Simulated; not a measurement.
# Layer-resolved density of states of C/Cu(110)

The density of states of C/Cu(110), projected onto the atoms of each layer (PBE, 6 × 6 k-points in the plane). Symbols along the top name the layers, the dashed line is the Fermi level. The brightest or darkest 1 % of values share one colour.

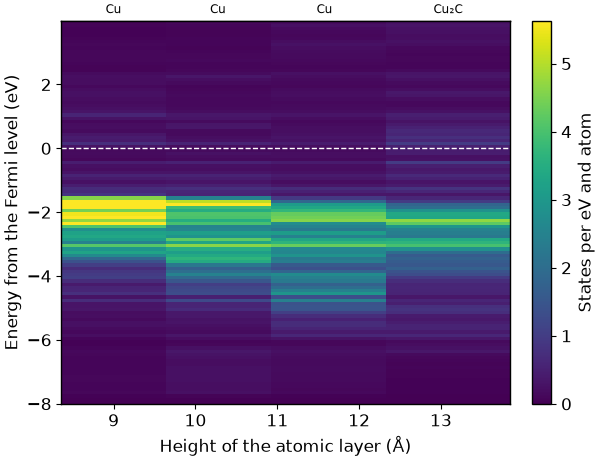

The filled Cu₂C states in this window gather around −2.3 eV: 51 % of them lie within 0.75 eV of it. Within 1 eV of the Fermi level the Cu₂C layer at 13.1 Å has the most states, 0.52 per eV and atom, and the Cu layer at 11.6 Å the fewest, 0.24. There is one C atom to 18.4 Å² of surface. C sits on the upper face alone, in hollows; whether it would rather sit elsewhere isn't told here. The lower face is bare.

Unless a measurement is named, the values are calculated.

Measured cost: 1.9 min on 8 threads of Intel Xeon 6975P-C (Granite Rapids), shared host (relaxation of atoms and DOS, PBE, Cu8C, 18 atoms, k-mesh 6×6×1, cutoff 420 eV).
